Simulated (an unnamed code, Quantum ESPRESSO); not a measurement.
# Mg(0001), 4 layers against a metal electrode, part 2 of 5

Aim: potential against charge for Mg(0001), 4 layers facing a metal electrode, and the capacitance that follows.

Quantum ESPRESSO 7.5; plane-wave DFT, PBE, GBRV ultrasoft pseudopotentials; geometry by the unnamed code with PAW datasets.

So far. Step 2 (Relaxation with the unnamed code):  Held were the atoms numbered 1 and 2; the forces quoted are those on the free ones.

## (3) Self-consistent run: charge -0.0268 e

ESM with bc3 puts vacuum below and a metal electrode at the cell's upper end, z = c/2, which holds the counter charge and sets the zero of potential. tot_charge counts missing electrons, so a negative value adds electrons. The energies and forces that the log prints for charged cells are not used here.

Level of this step: plane-wave DFT, PBE, GBRV ultrasoft pseudopotentials (Quantum ESPRESSO 7.5).

Contents of q0.in:

```
&control
  prefix = 'q0'
  outdir = './out'
  pseudo_dir = './pseudo'
  calculation = 'scf'
  tprnfor = .true.
/
&system
  ibrav = 0
  nat = 4
  ntyp = 1
  ecutwfc = 40
  ecutrho = 200
  occupations = 'smearing'
  smearing = 'mv'
  degauss = 0.02
  assume_isolated = 'esm'
  esm_bc = 'bc3'
  tot_charge = -0.0268
/
&electrons
  conv_thr = 1e-08
  mixing_beta = 0.4
  electron_maxstep = 120
  mixing_mode = 'local-TF'
/
ATOMIC_SPECIES
  Mg  24.3050  mg_pbe_v1.4.uspp.F.UPF
CELL_PARAMETERS angstrom
  3.20999999997226 0.00000000000000 0.00000000000000
  1.60499999998613 2.77994154612402 0.00000000000000
  0.00000000000000 0.00000000000000 22.81956000000000
ATOMIC_POSITIONS crystal
  Mg  0.666666666667 0.666666666667 -0.106588783306
  Mg  0.000000000000 0.000000000000 0.007634277994
  Mg  0.666666666667 0.666666666667 0.122238698035
  Mg  0.000000000000 0.000000000000 0.238054946545
K_POINTS automatic
  12 12 1 0 0 0
```

Command:

```
$ OMP_NUM_THREADS=1 mpirun -n 4 pw.x -nk 4 -in q0.in > q0.out
```

The program printed:

```text
Program PWSCF v.7.5 starts
[citation notice left out]

     Parallel version (MPI & OpenMP), running on       4 processor cores
     Number of MPI processes:                 4
     Threads/MPI process:                     1

     MPI processes distributed on     1 nodes
[...]
Current dimensions of program PWSCF are:
     Max number of different atomic species (ntypx) = 10
     Max number of k-points (npk) =  40000
     Max angular momentum in pseudopotentials (lmaxx) =  4
     Message from routine setup:
     using ibrav=0 with symmetry is DISCOURAGED, use correct ibrav instead

     K-points division:     npool     =       4
     Subspace diagonalization in iterative solution of the eigenvalue problem:
     a serial algorithm will be used

     G-vector sticks info
     --------------------
     sticks:   dense  smooth     PW     G-vecs:    dense   smooth      PW
     Sum         511     409    121                65781    46985    8293

     Using Slab Decomposition

     bravais-lattice index     =            0
     lattice parameter (alat)  =       6.0660  a.u.
     unit-cell volume          =    1374.1830 (a.u.)^3
     number of atoms/cell      =            4
     number of atomic types    =            1
     number of electrons       =        40.03
     number of Kohn-Sham states=           24
     kinetic-energy cutoff     =      40.0000  Ry
     charge density cutoff     =     200.0000  Ry
     scf convergence threshold =      1.0E-08
     mixing beta               =       0.4000
     number of iterations used =            8  local-TF  mixing
     Exchange-correlation=  SLA  PW   PBX  PBC
                           (   1   4   3   4   0   0   0)

     Effective Screening Medium Method
     =================================
     Boundary Conditions: Vacuum-Slab-Metal
     total charge in unit cell        =  -0.0268
     grid points for fit at edges     =        4

     celldm(1)=   6.066021  celldm(2)=   0.000000  celldm(3)=   0.000000
     celldm(4)=   0.000000  celldm(5)=   0.000000  celldm(6)=   0.000000

     crystal axes: (cart. coord. in units of alat)
               a(1) = (   1.000000   0.000000   0.000000 )
               a(2) = (   0.500000   0.866025   0.000000 )
               a(3) = (   0.000000   0.000000   7.108897 )

     reciprocal axes: (cart. coord. in units 2 pi/alat)
               b(1) = (  1.000000 -0.577350  0.000000 )
               b(2) = (  0.000000  1.154701  0.000000 )
               b(3) = (  0.000000  0.000000  0.140669 )

     PseudoPot. # 1 for Mg read from file:
     ./pseudo/mg_pbe_v1.4.uspp.F.UPF
     Pseudo is Ultrasoft, Zval = 10.0
     Generated by new atomic code, or converted to UPF format
     Using radial grid of  821 points,  7 beta functions with:
                l(1) =   0
                l(2) =   0
                l(3) =   0
                l(4) =   1
                l(5) =   1
                l(6) =   2
                l(7) =   2
     Q(r) pseudized with  8 coefficients,  rinner =    1.200   1.200   1.200
                                                       1.200   1.200

     atomic species   valence    mass     pseudopotential
     Mg               10.00    24.30500     Mg( 1.00)

      6 Sym. Ops. (no inversion) found

   Cartesian axes

     site n.     atom                  positions (alat units)
         1        Mg     tau(   1) = (   1.0000000   0.5773503  -0.7577287  )
         2        Mg     tau(   2) = (   0.0000000   0.0000000   0.0542713  )
         3        Mg     tau(   3) = (   1.0000000   0.5773503   0.8689823  )
         4        Mg     tau(   4) = (   0.0000000   0.0000000   1.6923081  )

     number of k points=    19  Marzari-Vanderbilt smearing, width (Ry)=  0.0200
                       cart. coord. in units 2pi/alat
        k(    1) = (   0.0000000   0.0000000   0.0000000), wk =   0.0138889
        k(    2) = (   0.0000000   0.0962250   0.0000000), wk =   0.0833333
        k(    3) = (   0.0000000   0.1924501   0.0000000), wk =   0.0833333
        k(    4) = (   0.0000000   0.2886751   0.0000000), wk =   0.0833333
        k(    5) = (   0.0000000   0.3849002   0.0000000), wk =   0.0833333
        k(    6) = (   0.0000000   0.4811252   0.0000000), wk =   0.0833333
        k(    7) = (   0.0000000  -0.5773503   0.0000000), wk =   0.0416667
        k(    8) = (   0.0833333   0.1443376   0.0000000), wk =   0.0833333
        k(    9) = (   0.0833333   0.2405626   0.0000000), wk =   0.1666667
        k(   10) = (   0.0833333   0.3367877   0.0000000), wk =   0.1666667
[...]
k(   19) = (   0.3333333  -0.5773503   0.0000000), wk =   0.0277778

     Dense  grid:    65781 G-vectors     FFT dimensions: (  27,  27, 200)

     Smooth grid:    46985 G-vectors     FFT dimensions: (  25,  25, 180)

     Initial potential from superposition of free atoms

     starting charge      38.7991, renormalised to      40.0268

     negative rho (up, down):  5.619E-04 0.000E+00
     Starting wfcs are   20 randomized atomic wfcs +    4 random wfcs

     Self-consistent Calculation

     iteration #  1     ecut=    40.00 Ry     beta= 0.40
     Davidson diagonalization with overlap
     c_bands:  1 eigenvalues not converged
     c_bands:  1 eigenvalues not converged
     c_bands:  1 eigenvalues not converged
     ethr =  1.00E-02,  avg # of iterations = 19.3

     negative rho (up, down):  3.364E-03 0.000E+00

     total energy              =    -501.31940706 Ry
     estimated scf accuracy    <       1.83890473 Ry

     iteration #  2     ecut=    40.00 Ry     beta= 0.40
[...]
negative rho (up, down):  6.218E-03 0.000E+00

[...]
total energy              =    -501.21580435 Ry
     estimated scf accuracy    <       0.52855672 Ry

     iteration #  3     ecut=    40.00 Ry     beta= 0.40
[...]
negative rho (up, down):  9.773E-03 0.000E+00

[...]
total energy              =    -501.22181873 Ry
     estimated scf accuracy    <       0.13272663 Ry

     iteration #  4     ecut=    40.00 Ry     beta= 0.40
[...]
c_bands:  2 eigenvalues not converged
[...]
negative rho (up, down):  1.886E-02 0.000E+00

[...]
total energy              =    -501.21838814 Ry
[...]
negative rho (up, down):  9.589E-03 0.000E+00

[...]
total energy              =    -501.25615613 Ry
     estimated scf accuracy    <       0.00858765 Ry

     iteration #  8     ecut=    40.00 Ry     beta= 0.40
[...]
c_bands:  1 eigenvalues not converged
[...]
negative rho (up, down):  7.660E-03 0.000E+00

[...]
total energy              =    -501.25645640 Ry
     estimated scf accuracy    <       0.00047314 Ry

     iteration #  9     ecut=    40.00 Ry     beta= 0.40
[...]
c_bands:  1 eigenvalues not converged
     c_bands:  2 eigenvalues not converged
     c_bands:  2 eigenvalues not converged
[...]
negative rho (up, down):  4.356E-03 0.000E+00

[...]
total energy              =    -501.25944036 Ry
     estimated scf accuracy    <       0.00331049 Ry

     iteration # 10     ecut=    40.00 Ry     beta= 0.40
[...]
c_bands:  2 eigenvalues not converged
     c_bands:  1 eigenvalues not converged
     c_bands:  2 eigenvalues not converged
[...]
negative rho (up, down):  3.146E-03 0.000E+00

[...]
total energy              =    -501.25861637 Ry
     estimated scf accuracy    <       0.00165389 Ry

     iteration # 11     ecut=    40.00 Ry     beta= 0.40
[...]
c_bands:  1 eigenvalues not converged
     c_bands:  1 eigenvalues not converged
     c_bands:  1 eigenvalues not converged
[...]
negative rho (up, down):  3.046E-06 0.000E+00

[...]
total energy              =    -501.25460704 Ry
     estimated scf accuracy    <       0.00166439 Ry

     iteration # 12     ecut=    40.00 Ry     beta= 0.40
[...]
c_bands:  1 eigenvalues not converged
     c_bands:  2 eigenvalues not converged
     c_bands:  1 eigenvalues not converged
     c_bands:  2 eigenvalues not converged
[...]
negative rho (up, down):  2.073E-05 0.000E+00

[...]
total energy              =    -501.25374025 Ry
     estimated scf accuracy    <       0.00007723 Ry

     iteration # 13     ecut=    40.00 Ry     beta= 0.40
[...]
c_bands:  1 eigenvalues not converged
     c_bands:  1 eigenvalues not converged
[...]
negative rho (up, down):  1.279E-05 0.000E+00

[...]
total energy              =    -501.25437891 Ry
     estimated scf accuracy    <       0.00014577 Ry

     iteration # 14     ecut=    40.00 Ry     beta= 0.40
[...]
c_bands:  1 eigenvalues not converged
[...]
negative rho (up, down):  2.008E-05 0.000E+00

[...]
total energy              =    -501.25462626 Ry
     estimated scf accuracy    <       0.00002449 Ry

     iteration # 15     ecut=    40.00 Ry     beta= 0.40
[...]
c_bands:  1 eigenvalues not converged
[...]
negative rho (up, down):  6.880E-05 0.000E+00

[...]
total energy              =    -501.25505207 Ry
     estimated scf accuracy    <       0.00000779 Ry

     iteration # 16     ecut=    40.00 Ry     beta= 0.40
[...]
negative rho (up, down):  5.362E-05 0.000E+00

[...]
total energy              =    -501.25497938 Ry
     estimated scf accuracy    <       0.00000061 Ry

     iteration # 17     ecut=    40.00 Ry     beta= 0.40
[...]
negative rho (up, down):  4.116E-05 0.000E+00

[...]
total energy              =    -501.25482835 Ry
     estimated scf accuracy    <       0.00000023 Ry

     iteration # 18     ecut=    40.00 Ry     beta= 0.40
[...]
negative rho (up, down):  2.232E-05 0.000E+00

[...]
total energy              =    -501.25483558 Ry
     estimated scf accuracy    <       0.00000018 Ry

     iteration # 19     ecut=    40.00 Ry     beta= 0.40
[...]
negative rho (up, down):  2.519E-05 0.000E+00

[...]
total energy              =    -501.25488583 Ry
     estimated scf accuracy    <       0.00000022 Ry

     iteration # 20     ecut=    40.00 Ry     beta= 0.40
[...]
negative rho (up, down):  2.638E-05 0.000E+00

[...]
total energy              =    -501.25492336 Ry
     estimated scf accuracy    <       0.00000005 Ry

     iteration # 21     ecut=    40.00 Ry     beta= 0.40
[...]
negative rho (up, down):  2.452E-05 0.000E+00

[...]
End of self-consistent calculation

          k = 0.0000 0.0000 0.0000 (  5775 PWs)   bands (ev):

   -77.8659 -77.8574 -77.6137 -77.5981 -44.6537 -44.6469 -44.6124 -44.6124
   -44.6033 -44.6033 -44.3922 -44.3712 -44.3690 -44.3690 -44.3533 -44.3533
    -8.1901  -7.4205  -6.1524  -4.4191  -2.6801  -0.5838   0.6393   1.6500

          k = 0.0000 0.0962 0.0000 (  5833 PWs)   bands (ev):

   -77.8658 -77.8573 -77.6136 -77.5980 -44.6535 -44.6467 -44.6138 -44.6127
   -44.6048 -44.6037 -44.3919 -44.3719 -44.3698 -44.3694 -44.3547 -44.3536
    -8.0545  -7.2857  -6.0188  -4.2861  -2.5537  -0.4555   0.7721   1.7807

          k = 0.0000 0.1925 0.0000 (  5831 PWs)   bands (ev):

   -77.8655 -77.8570 -77.6132 -77.5976 -44.6530 -44.6462 -44.6179 -44.6137
   -44.6088 -44.6047 -44.3911 -44.3755 -44.3705 -44.3703 -44.3587 -44.3546
    -7.6490  -6.8827  -5.6193  -3.8891  -2.1745  -0.0744   1.1652   2.1621

          k = 0.0000 0.2887 0.0000 (  5849 PWs)   bands (ev):

   -77.8650 -77.8566 -77.6128 -77.5972 -44.6523 -44.6455 -44.6234 -44.6151
   -44.6144 -44.6061 -44.3900 -44.3809 -44.3719 -44.3704 -44.3640 -44.3560
    -6.9774  -6.2153  -4.9580  -3.2346  -1.5425   0.5256   1.7901   2.4464

          k = 0.0000 0.3849 0.0000 (  5862 PWs)   bands (ev):

   -77.8646 -77.8562 -77.6124 -77.5968 -44.6516 -44.6448 -44.6289 -44.6199
   -44.6165 -44.6075 -44.3891 -44.3863 -44.3733 -44.3707 -44.3691 -44.3574
    -6.0456  -5.2896  -4.0428  -2.3451  -0.6602   0.1552   0.8860   1.5960

          k = 0.0000 0.4811 0.0000 (  5880 PWs)   bands (ev):

   -77.8643 -77.8558 -77.6120 -77.5965 -44.6511 -44.6443 -44.6329 -44.6239
   -44.6175 -44.6085 -44.3907 -44.3882 -44.3744 -44.3731 -44.3704 -44.3584
    -4.8626  -4.1164  -2.8997  -1.9066  -1.0044  -0.9128   0.2031   0.5240

[...]
the Fermi energy is    -1.6477 ev

!    total energy              =    -501.25492657 Ry
     estimated scf accuracy    <          1.8E-09 Ry
     smearing contrib. (-TS)   =      -0.00092625 Ry
     internal energy E=F+TS    =    -501.25400033 Ry

     The total energy is F=E-TS. E is the sum of the following terms:
     one-electron contribution =  -20018.02235580 Ry
     hartree contribution      =    9989.48051984 Ry
     xc contribution           =     -67.40259186 Ry
     ewald contribution        =    9594.69042749 Ry

     convergence has been achieved in  21 iterations

     Forces acting on atoms (cartesian axes, Ry/au):

     atom    1 type  1   force =     0.00000000    0.00000000   -0.00186694
     atom    2 type  1   force =     0.00000000    0.00000000    0.00183098
     atom    3 type  1   force =     0.00000000    0.00000000   -0.00000113
     atom    4 type  1   force =     0.00000000    0.00000000    0.00019203

     Total force =     0.002622     Total SCF correction =     0.000157

[...]
=------------------------------------------------------------------------------=
   JOB DONE.
=------------------------------------------------------------------------------=
[...]
```

Read from the output:

```
Fermi energy                                                   : -1.648 eV
vacuum line at the lower end of the cell, over the Fermi level : 3.789 eV
slope of the potential above                                   : -0.5411 eV/Å
vacuum line at the upper end of the cell, over the Fermi level : 1.649 eV
```

The potential energy, planar mean oscillates, so the rows of the table below give means over windows of 2.63 Å about each position, cut where the curve ends. Its maxima inside the range that stand out by 2 % of the span (Å: eV): -1.1: 0.980, 1.5: 1.04, 4.1: 1.10, 7.9: 3.31. Its minima: -2.4: -10.9, 0.2: -10.7, 2.7: -10.8, 5.5: -10.9.

Electrostatic potential energy of an electron; zero at the Fermi level. The potential energy, planar mean by z; means over each step:

```
 z (Å)  potential energy, planar mean (eV)
-10.10                                3.79
 -7.47                                3.79
 -4.84                                3.24
 -2.21                               -3.76
  0.42                               -3.68
  3.05                               -3.66
  5.68                               -3.56
  8.31                                3.05
 10.94                                2.16
```

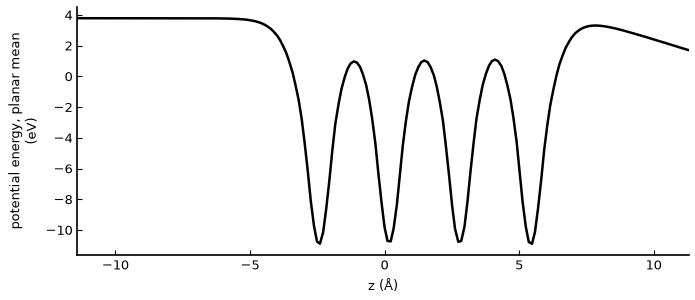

Potential energy, planar mean against z.

Routines nest. By routine:

```csv
routine,calls
PWSCF,1
electrons,1
c_bands,21
cegterg,105
h_psi,1047
fftw,18256
vloc_psi,1047
mix_rho,21
sum_band,21
ffts,2503
calbec,1172
add_vuspsi,1047
s_psi,1047
h_psi:calbec,1047
```

The run needed 21 iterations to bring the estimated error under 1e-08 Ry.

Inside the slab this potential holds the local part of the pseudopotentials, which can be repulsive at the nuclei; only its value in the vacuum has a meaning of its own.

Gauss's law asks for a slope of 180.95 q/A = -0.543 eV/Å in the gap; the run gives -0.541.

## (4) Self-consistent run: charge -0.0134 e

The charge is stepped; where the run before has converged, its density is the start.

q1.in is the input of step 3 with these lines changed:

```diff
@@ -1,3 +1,3 @@
 &control
-  prefix = 'q0'
+  prefix = 'q1'
   outdir = './out'
@@ -18,3 +18,3 @@
   esm_bc = 'bc3'
-  tot_charge = -0.0268
+  tot_charge = -0.0134
 /
@@ -25,2 +25,3 @@
   mixing_mode = 'local-TF'
+  startingpot = 'file'
 /
```

Command:

```
$ cp -r out/q0.save out/q1.save
$ OMP_NUM_THREADS=1 mpirun -n 4 pw.x -nk 4 -in q1.in > q1.out
```

The program printed:

```text
[banner, memory and clock lines left out]
Program PWSCF v.7.5 starts
[...]
Message from routine setup:
[...]
number of electrons       =        40.01
     number of Kohn-Sham states=           24
     kinetic-energy cutoff     =      40.0000  Ry
     charge density cutoff     =     200.0000  Ry
[...]
number of k points=    19  Marzari-Vanderbilt smearing, width (Ry)=  0.0200
[...]
Dense  grid:    65781 G-vectors     FFT dimensions: (  27,  27, 200)
[...]
The initial density is read from file :
[...]
negative rho (up, down):  2.451E-05 0.000E+00
     Starting wfcs are   20 randomized atomic wfcs +    4 random wfcs
[...]
negative rho (up, down):  3.255E-05 0.000E+00
[...]
estimated scf accuracy    <       0.37485125 Ry
[...]
negative rho (up, down):  8.631E-05 0.000E+00
[...]
estimated scf accuracy    <       0.12376420 Ry
[...]
negative rho (up, down):  3.949E-08 0.000E+00
[...]
estimated scf accuracy    <       0.00601404 Ry
[...]
estimated scf accuracy    <       0.00066675 Ry
[...]
estimated scf accuracy    <       0.00040065 Ry
[...]
estimated scf accuracy    <       0.00025207 Ry
[...]
estimated scf accuracy    <       0.00096195 Ry
[...]
estimated scf accuracy    <       0.00035497 Ry
[...]
estimated scf accuracy    <       0.00004330 Ry
[...]
estimated scf accuracy    <       0.00004095 Ry
[...]
negative rho (up, down):  1.130E-06 0.000E+00
[...]
estimated scf accuracy    <       0.00002224 Ry
[...]
negative rho (up, down):  4.598E-06 0.000E+00
[...]
estimated scf accuracy    <       0.00000423 Ry
[...]
negative rho (up, down):  3.586E-06 0.000E+00
[...]
estimated scf accuracy    <       0.00000131 Ry
[...]
negative rho (up, down):  2.736E-05 0.000E+00
[...]
estimated scf accuracy    <       0.00000191 Ry
[...]
negative rho (up, down):  2.308E-05 0.000E+00
[...]
estimated scf accuracy    <       0.00000027 Ry
[...]
negative rho (up, down):  2.397E-05 0.000E+00
[...]
estimated scf accuracy    <       0.00000005 Ry
[...]
negative rho (up, down):  2.708E-05 0.000E+00
[...]
estimated scf accuracy    <       0.00000003 Ry
[...]
negative rho (up, down):  2.832E-05 0.000E+00
[...]
the Fermi energy is    -2.6958 ev
!    total energy              =    -501.25240987 Ry
     estimated scf accuracy    <          6.2E-09 Ry
     smearing contrib. (-TS)   =      -0.00097780 Ry
     internal energy E=F+TS    =    -501.25143207 Ry
[...]
one-electron contribution =  -20014.93670968 Ry
     hartree contribution      =    9986.39337574 Ry
     xc contribution           =     -67.39852562 Ry
     ewald contribution        =    9594.69042749 Ry
     convergence has been achieved in  18 iterations
[...]
Total force =     0.002496     Total SCF correction =     0.000439
[...]
```

Read from the output:

| Property | Result |
| --- | --- |
| Fermi energy | -2.696 eV |
| vacuum line at the lower end of the cell, over the Fermi level | 3.784 eV |
| slope of the potential above | -0.2705 eV/Å |
| vacuum line at the upper end of the cell, over the Fermi level | 2.696 eV |

The electrode's potential over the Fermi level goes from 1.649 to 2.696 eV, the far face's from 3.789 to 3.784 eV.

[end of part 2 of 5]

[Logs are printed without paths, hosts, clocks, repeated set-up lines and the standing remarks that a program may print on its own settings, such as how far it seeks lower states.]

[Hosts, paths, dates, database ids (printed as entryN), source tags and the programs' standing remarks are cut or masked in the printed files.]

[Maps of the electrostatic potential energy from the unnamed code leave out the sawtooth potential of an applied field or a dipole correction, so their vacuum need not be flat; planar profiles and work functions include it.]
